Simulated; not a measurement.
**Run report: GaP, Wannier-function calculation**

GaP (2 atoms in the cell), set up with DFT, PBE, plane waves, PAW.

The structure was built on a prototype by a generator. The geometry comes from this level: r2SCAN.

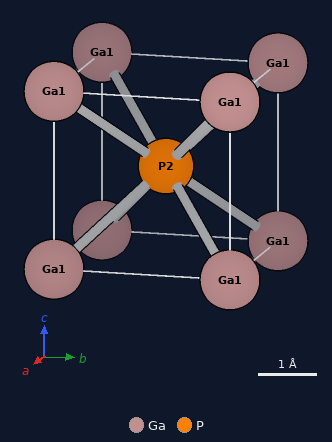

Figure 1. The input geometry (ball-and-stick view of the cell of the calculation, seen slightly off an axis; atoms are numbered from 1 in the order of the input). An atom can appear more than once, as a periodic image. Near neighbours in the periodic cell (some may lie outside the picture): Ga has 8 P at 2.76 Å; P has 8 Ga at 2.76 Å.

### Input file
```yaml
crystal:
  lattice:
    - [3.186435077, 0.0, 0.0]
    - [0.0, 3.186435077, 0.0]
    - [0.0, 0.0, 3.186435077]
  atoms:
    - { symbol: Ga, position: [0.0, 0.0, 0.0] }
    - { symbol: P, position: [0.5, 0.5, 0.5] }
kpoints:
  mp_grid: { grid: [6, 6, 6] }
  band_path:
    path:
      - [[0.0, 0.0, 0.0], [6.806139445324e-51, 0.5, 2.518396862887e-36], [0.5, 0.5, 2.518396862887e-36], [0.0, 0.0, 0.0], [0.5, 0.5, 0.5], [6.806139445324e-51, 0.5, 2.518396862887e-36]]
      - [[0.5, 0.5, 0.5], [0.5, 0.5, 2.518396862887e-36]]
    npoints: 10
hamiltonian:
  xc: pbe
scf:
  occupations: { method: fermi_dirac, width: 0.02 }
  n_extra_bands: 6
output:
  forces: false
  stress: false
  eigenvalues: true
  wannier:
    kmesh: [6, 6, 6]
    projections: [{ species: P, l: s, shell: 3 }, { species: P, l: p, shell: 3 }]
    minimise: true
    write_hr: true
    conv_tol: 1.0e-08
    max_iter: 1000
    disentanglement: { window: [17.76, 3.76] }
```

Launched with:
```bash
dft run input.yaml --threads 4 --pin off --max-ram 3686MiB --backend cpu --events-out ev --progress --plain --runs-dir out
```

### Output
```
Error: invalid value for `output.wannier.disentanglement.window`: [17.76, 3.76] eV must be finite with min < max
```

### What the run reported

```csv
quantity,value
outcome,refused by the program
space group (tolerance 0.01 Å),Pm-3m (221)
hardware,"4 threads of Arm Neoverse V1, 24 GiB of memory available, shared host"
```

### What went wrong

Some settings of this run were drawn to be unusual or wrong. The program refused the input: “invalid value for `output.wannier.disentanglement.window`: [17.76, 3.76] eV must be finite with min < max”

Run time: the run behind this (2 atoms in its input) lasted 0.06 s of wall time on 4 threads of Arm Neoverse V1. The machine was shared with other jobs. The program was a development build.
